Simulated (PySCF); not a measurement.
# Run report: C₃H₉NSi, geometry relaxation

System: C₃H₉NSi, SMILES CN[SiH]1CC1.
Method: PBE0-D3(BJ)/def2-SVP geometry optimisation, gas phase (PySCF 2.14.0).

It belongs to a series of runs on one base structure; here: constitutional isomer.

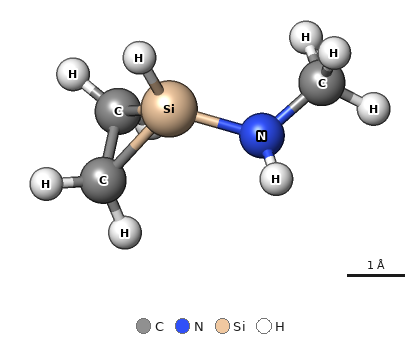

Fig. 1: The input geometry (ball-and-stick view, seen at a tilt). Bond lengths as drawn: C–C 1.55 Å, C–H 1.05 to 1.13 Å, C–N 1.42 Å, C–Si 1.89 to 1.92 Å, H–N 0.99 Å, H–Si 1.44 Å and N–Si 1.71 Å.

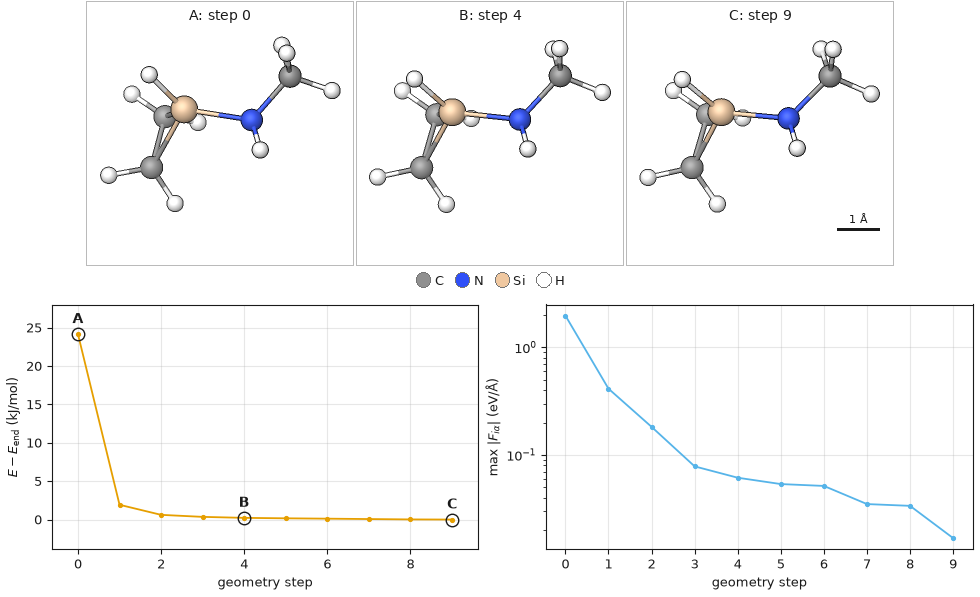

Fig. 2: Frames of the relaxation (ball-and-stick view, seen at a tilt) above the curves, on which the letters mark them (steps are counted from 0).

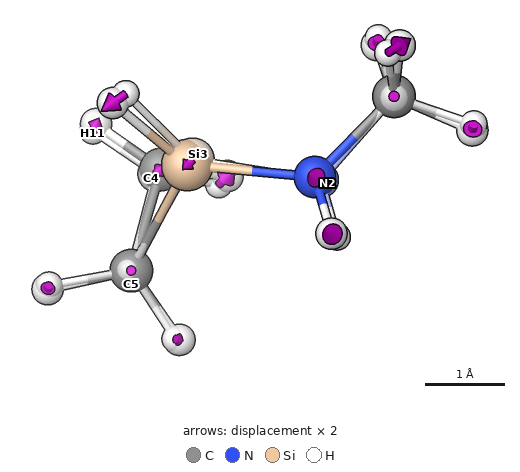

Fig. 3: Start (faint) and end (solid) with the displacements as pink arrows, magnified 2 times (ball-and-stick view, seen at a tilt). The two geometries are laid on each other by the best rigid fit. The atom that moves furthest after the best rigid fit is H6 (0.23 Å). Largest moves by element: H 0.23 Å, N 0.18 Å, C 0.10 Å, Si 0.10 Å. Among the contacts that change: Si3–C4 1.921 → 1.854 Å, Si3–H10 1.443 → 1.489 Å, C4–H11 1.051 → 1.096 Å, Si3–C5 1.891 → 1.853 Å. Among the angles that change: N2–Si3–C5 114.4° → 118.5°, C4–C5–H14 113.6° → 116.6°, C1–N2–H9 111.2° → 114.1°. Over 9 geometry steps the energy falls by 24.2 kJ/mol. The largest force component goes from 2 to 0.017 eV/Å. (Atoms are counted from 1 in the order of the input.)

The input and output of the run follow.

### Input file
```
{"job": {"xc": "PBE0", "basis": "def2-SVP", "d3": "d3bj", "grid": 1, "shake": 0.01, "kind": "geom"}, "charge": 0, "multiplicity": 1}
C     -2.262330     0.038700     0.379590
N     -1.106990    -0.568100    -0.173690
Si     0.260680     0.335960    -0.654080
C      1.681400     0.503840     0.628510
C      1.906390    -0.573960    -0.457040
H     -2.934020     0.502120    -0.398740
H     -2.854470    -0.668330     0.941120
H     -1.960370     0.867260     1.043340
H     -1.343570    -1.365870    -0.708980
H      0.158540     1.372580    -1.653360
H      2.306820     1.348410     0.625140
H      1.520760     0.124040     1.642340
H      1.912080    -1.578580    -0.106830
H      2.707920    -0.353170    -1.115080
```

The first line tells a small driver script what to run in PySCF; the rest is the geometry in Å.

Run as:
```bash
OMP_NUM_THREADS=1 python <driver script> task.json out
```

### Output
```
step   0  E = -463.40423544  max force = 0.038366
step   1  E = -463.41270135  max force = 0.008035
step   2  E = -463.41320103  max force = 0.003550
step   3  E = -463.41330163  max force = 0.001524
step   4  E = -463.41335062  max force = 0.001195
step   5  E = -463.41337322  max force = 0.001043
step   6  E = -463.41339062  max force = 0.001004
step   7  E = -463.41340968  max force = 0.000681
step   8  E = -463.41342792  max force = 0.000656
step   9  E = -463.41343477  max force = 0.000328
optimisation converged
```

### Trajectory as extended XYZ (Å, eV, eV/Å), 10 frames, from step=0 to step=9
```
14
Properties=species:S:1:pos:R:3:forces:R:3 step=0 energy=-12609.87153
C    -2.2623    0.0387    0.3796   -0.6182   1.4491  -0.5248
N    -1.1070   -0.5681   -0.1737    0.4173   0.3849   0.2337
Si    0.2607    0.3360   -0.6541    1.9729  -0.8773   1.3893
C     1.6814    0.5038    0.6285   -1.8465  -1.5498  -0.4910
C     1.9064   -0.5740   -0.4570   -1.1751   1.4729   0.4678
H    -2.9340    0.5021   -0.3987    0.1694  -0.2310   0.4444
H    -2.8545   -0.6683    0.9411   -0.4282  -0.4400   0.5263
H    -1.9604    0.8673    1.0433   -0.1410  -0.1301   0.1359
H    -1.3436   -1.3659   -0.7090   -0.0351  -1.0804  -0.7270
H     0.1585    1.3726   -1.6534   -0.1250   0.5986  -0.6334
H     2.3068    1.3484    0.6251    1.0708   1.4192  -0.1722
H     1.5208    0.1240    1.6423   -0.1581  -0.0157   0.0298
H     1.9121   -1.5786   -0.1068   -0.0781  -1.1532   0.3051
H     2.7079   -0.3532   -1.1151    0.9751   0.1527  -0.9839
14
Properties=species:S:1:pos:R:3:forces:R:3 step=1 energy=-12610.10190
C    -2.2735   -0.0064    0.2748    0.0922  -0.2091   0.0767
N    -1.0932   -0.6356   -0.2860   -0.1571  -0.1718  -0.1840
Si    0.3389    0.2311   -0.6970    0.2522   0.2653   0.3438
C     1.5417    0.6010    0.6874    0.0966   0.4132  -0.0728
C     1.9986   -0.4991   -0.2863   -0.0157  -0.2542  -0.1466
H    -2.9355    0.4718   -0.4701   -0.0280   0.0136  -0.0576
H    -2.8800   -0.7399    0.8386    0.0645   0.0774  -0.0554
H    -1.9692    0.7711    0.9902    0.0056   0.0411   0.0371
H    -1.3007   -1.4618   -0.8448    0.0112   0.1394   0.1224
H     0.2475    1.2407   -1.7905    0.0511  -0.0614  -0.0172
H     2.1439    1.5308    0.6859   -0.2637  -0.2980  -0.0337
H     1.2898    0.2806    1.7061   -0.0127  -0.0402  -0.0630
H     2.0314   -1.5242    0.1102    0.0248   0.1174  -0.0382
H     2.8626   -0.2689   -0.9273   -0.1210  -0.0327   0.0886
14
Properties=species:S:1:pos:R:3:forces:R:3 step=2 energy=-12610.11550
C    -2.2681   -0.0185    0.2808    0.0521  -0.0241   0.0177
N    -1.0846   -0.6174   -0.2975   -0.0661   0.0000  -0.1031
Si    0.3455    0.2617   -0.6947    0.0175   0.0432   0.1826
C     1.5425    0.6137    0.6807    0.0082   0.0895   0.0490
C     1.9775   -0.5113   -0.2806    0.0394  -0.0659  -0.1371
H    -2.9425    0.4586   -0.4566   -0.0128   0.0026   0.0087
H    -2.8570   -0.7688    0.8347   -0.0010   0.0105   0.0028
H    -1.9741    0.7549    1.0075   -0.0112   0.0064  -0.0035
H    -1.2857   -1.4377   -0.8603    0.0175   0.0045   0.0204
H     0.2815    1.2595   -1.7988    0.0233  -0.0417  -0.0341
H     2.1476    1.5294    0.6707   -0.0396  -0.0476  -0.0266
H     1.2809    0.3023    1.6983   -0.0148  -0.0171  -0.0109
H     1.9944   -1.5292    0.1262   -0.0205   0.0291   0.0120
H     2.8442   -0.3061   -0.9195    0.0079   0.0107   0.0220
14
Properties=species:S:1:pos:R:3:forces:R:3 step=3 energy=-12610.11824
C    -2.2725   -0.0209    0.2818    0.0331   0.0176   0.0179
N    -1.0887   -0.6080   -0.3056   -0.0147   0.0379  -0.0578
Si    0.3484    0.2677   -0.6865   -0.0549   0.0141   0.0488
C     1.5480    0.6168    0.6813   -0.0290  -0.0371   0.0623
C     1.9766   -0.5141   -0.2807    0.0128  -0.0092  -0.0784
H    -2.9543    0.4584   -0.4479    0.0029  -0.0055   0.0047
H    -2.8551   -0.7775    0.8323   -0.0100  -0.0093   0.0150
H    -1.9820    0.7494    1.0136   -0.0038   0.0000  -0.0090
H    -1.2852   -1.4270   -0.8702    0.0108  -0.0258  -0.0021
H     0.2977    1.2525   -1.8021    0.0132  -0.0151  -0.0277
H     2.1534    1.5282    0.6645    0.0217   0.0451  -0.0111
H     1.2847    0.3080    1.6990    0.0057  -0.0118   0.0040
H     1.9869   -1.5293    0.1297   -0.0069  -0.0088   0.0306
H     2.8443   -0.3131   -0.9182    0.0190   0.0078   0.0028
14
Properties=species:S:1:pos:R:3:forces:R:3 step=4 energy=-12610.11957
C    -2.2687   -0.0197    0.2841   -0.0108   0.0008   0.0136
N    -1.0913   -0.6035   -0.3170    0.0130   0.0535  -0.0339
Si    0.3474    0.2727   -0.6864   -0.0364  -0.0302  -0.0181
C     1.5436    0.6151    0.6841   -0.0165  -0.0615   0.0190
C     1.9728   -0.5152   -0.2830   -0.0009   0.0284  -0.0068
H    -2.9598    0.4588   -0.4374    0.0014  -0.0074   0.0008
H    -2.8447   -0.7768    0.8414   -0.0056  -0.0072   0.0118
H    -1.9729    0.7516    1.0126    0.0062  -0.0008  -0.0065
H    -1.2848   -1.4249   -0.8791   -0.0074  -0.0137   0.0018
H     0.3095    1.2470   -1.8123    0.0030   0.0002  -0.0036
H     2.1478    1.5269    0.6680    0.0316   0.0488   0.0050
H     1.2783    0.3017    1.6999    0.0104   0.0002   0.0035
H     1.9808   -1.5288    0.1314   -0.0031  -0.0151   0.0134
H     2.8443   -0.3137   -0.9152    0.0151   0.0040   0.0001
14
Properties=species:S:1:pos:R:3:forces:R:3 step=5 energy=-12610.12019
C    -2.2729   -0.0203    0.2877    0.0086   0.0263   0.0269
N    -1.0953   -0.5856   -0.3297   -0.0062  -0.0157  -0.0458
Si    0.3509    0.2797   -0.6911   -0.0282  -0.0195  -0.0164
C     1.5444    0.6129    0.6851    0.0092  -0.0264  -0.0329
C     1.9713   -0.5184   -0.2842   -0.0163   0.0310   0.0537
H    -2.9795    0.4500   -0.4239    0.0040  -0.0077  -0.0037
H    -2.8322   -0.7858    0.8515    0.0091  -0.0017   0.0014
H    -1.9779    0.7537    1.0134    0.0010   0.0045  -0.0029
H    -1.2858   -1.4109   -0.8874   -0.0002  -0.0073   0.0007
H     0.3298    1.2452   -1.8253   -0.0015   0.0099   0.0151
H     2.1528    1.5235    0.6708    0.0111   0.0105   0.0148
H     1.2756    0.2978    1.6993    0.0063   0.0082   0.0030
H     1.9721   -1.5306    0.1347    0.0033  -0.0081  -0.0091
H     2.8487   -0.3203   -0.9096   -0.0002  -0.0039  -0.0047
14
Properties=species:S:1:pos:R:3:forces:R:3 step=6 energy=-12610.12066
C    -2.2677   -0.0175    0.2889   -0.0067  -0.0053   0.0203
N    -1.0982   -0.5874   -0.3394    0.0056  -0.0010  -0.0287
Si    0.3486    0.2780   -0.6944    0.0157  -0.0248  -0.0174
C     1.5394    0.6101    0.6861    0.0084   0.0011  -0.0392
C     1.9696   -0.5182   -0.2843   -0.0090   0.0211   0.0516
H    -2.9806    0.4509   -0.4173   -0.0012  -0.0048  -0.0025
H    -2.8221   -0.7801    0.8619    0.0052   0.0049   0.0013
H    -1.9629    0.7588    1.0081    0.0001   0.0035  -0.0029
H    -1.2916   -1.4142   -0.8941   -0.0052   0.0100   0.0075
H     0.3312    1.2452   -1.8271   -0.0031   0.0124   0.0150
H     2.1472    1.5223    0.6758   -0.0095  -0.0160   0.0104
H     1.2698    0.2923    1.6993    0.0016   0.0079   0.0057
H     1.9700   -1.5313    0.1333    0.0053   0.0001  -0.0155
H     2.8495   -0.3177   -0.9057   -0.0071  -0.0092  -0.0057
14
Properties=species:S:1:pos:R:3:forces:R:3 step=7 energy=-12610.12118
C    -2.2618   -0.0151    0.2920   -0.0039  -0.0224   0.0068
N    -1.1008   -0.5839   -0.3530   -0.0032   0.0068  -0.0100
Si    0.3486    0.2777   -0.7022    0.0350  -0.0175  -0.0022
C     1.5330    0.6062    0.6857    0.0048   0.0220  -0.0198
C     1.9671   -0.5200   -0.2833    0.0037   0.0047   0.0304
H    -2.9872    0.4467   -0.4056   -0.0049  -0.0016  -0.0009
H    -2.8041   -0.7766    0.8780    0.0019   0.0061   0.0022
H    -1.9479    0.7661    1.0018    0.0003   0.0035  -0.0028
H    -1.2983   -1.4124   -0.9036   -0.0057   0.0157   0.0052
H     0.3382    1.2506   -1.8297   -0.0040   0.0079   0.0082
H     2.1416    1.5184    0.6818   -0.0152  -0.0262   0.0006
H     1.2588    0.2878    1.6976   -0.0032   0.0038   0.0017
H     1.9640   -1.5343    0.1314    0.0031   0.0045  -0.0144
H     2.8508   -0.3201   -0.8998   -0.0087  -0.0073  -0.0051
14
Properties=species:S:1:pos:R:3:forces:R:3 step=8 energy=-12610.12167
C    -2.2555   -0.0127    0.2971    0.0023  -0.0201  -0.0046
N    -1.1050   -0.5738   -0.3731   -0.0103   0.0056   0.0103
Si    0.3508    0.2791   -0.7123    0.0337  -0.0024   0.0061
C     1.5261    0.6012    0.6851   -0.0026   0.0240   0.0081
C     1.9638   -0.5240   -0.2816    0.0105  -0.0108   0.0032
H    -3.0010    0.4375   -0.3866   -0.0050   0.0001   0.0011
H    -2.7766   -0.7752    0.9008   -0.0012   0.0042   0.0036
H    -1.9320    0.7762    0.9937   -0.0016   0.0033  -0.0019
H    -1.3077   -1.4035   -0.9192   -0.0015   0.0120  -0.0045
H     0.3524    1.2593   -1.8332   -0.0041   0.0011  -0.0009
H     2.1372    1.5113    0.6883   -0.0091  -0.0180  -0.0085
H     1.2440    0.2833    1.6950   -0.0049  -0.0026  -0.0019
H     1.9533   -1.5400    0.1290    0.0002   0.0044  -0.0062
H     2.8523   -0.3276   -0.8920   -0.0062  -0.0009  -0.0037
14
Properties=species:S:1:pos:R:3:forces:R:3 step=9 energy=-12610.12186
C    -2.2541   -0.0121    0.2995    0.0034  -0.0075  -0.0061
N    -1.1070   -0.5669   -0.3813   -0.0080  -0.0001   0.0143
Si    0.3528    0.2808   -0.7155    0.0169   0.0040   0.0043
C     1.5246    0.5989    0.6851   -0.0039   0.0116   0.0129
C     1.9625   -0.5267   -0.2809    0.0060  -0.0109  -0.0038
H    -3.0093    0.4314   -0.3779   -0.0027  -0.0006   0.0009
H    -2.7644   -0.7758    0.9108   -0.0006   0.0013   0.0035
H    -1.9289    0.7812    0.9903   -0.0007   0.0020  -0.0020
H    -1.3111   -1.3961   -0.9273   -0.0005   0.0064  -0.0087
H     0.3601    1.2633   -1.8343   -0.0029  -0.0014  -0.0026
H     2.1376    1.5072    0.6902   -0.0011  -0.0055  -0.0068
H     1.2388    0.2815    1.6942   -0.0028  -0.0035  -0.0025
H     1.9482   -1.5432    0.1278   -0.0008   0.0014  -0.0013
H     2.8526   -0.3325   -0.8896   -0.0025   0.0029  -0.0020
```

### Results in brief

| quantity | value |
| --- | --- |
| outcome | converged |
| total energy | −463.413435 hartree |
| dipole moment | 1.35 D |
| point group | C1 |
| hardware | 1 CPU thread, shared host |
| wall time | 47 s |
| peak memory | 0.52 GiB |

Hardware used: one thread of Arm Neoverse V1. The machine was shared with other jobs.
